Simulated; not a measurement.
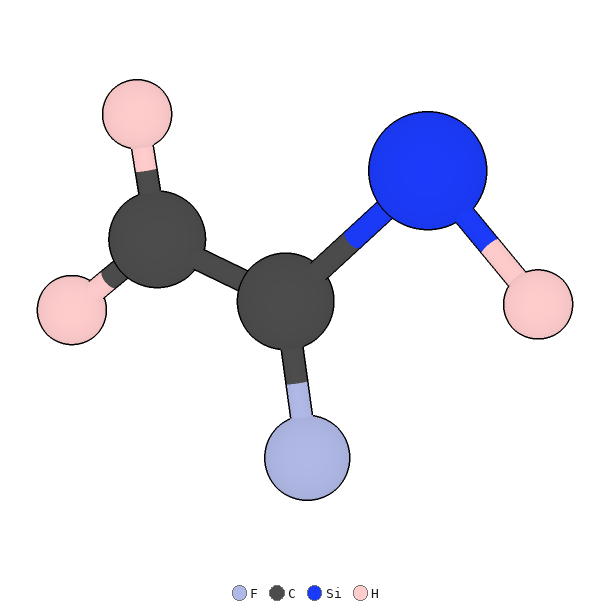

The geometry was computed by an optimisation with PBE0-D4/def2-TZVP. No frequency run is at hand to confirm it as a minimum. Properties computed with RKS PBE0-D4/def2-TZVPP.

What does the calculation give?

The species is C₂H₃FSi.
- HOMO energy (Kohn–Sham orbital): −6.83 eV
- LUMO energy (Kohn–Sham orbital): −3.04 eV
- HOMO–LUMO gap: 3.78 eV
- dispersion correction: −10.9 kJ/mol

Time and hardware: a run of the PBE0-D4/def2-TZVPP calculation behind this (7 atoms in its input) took 2.5 s of wall time on 2 threads of Arm Neoverse V2. The host was shared, and the program was a development build.
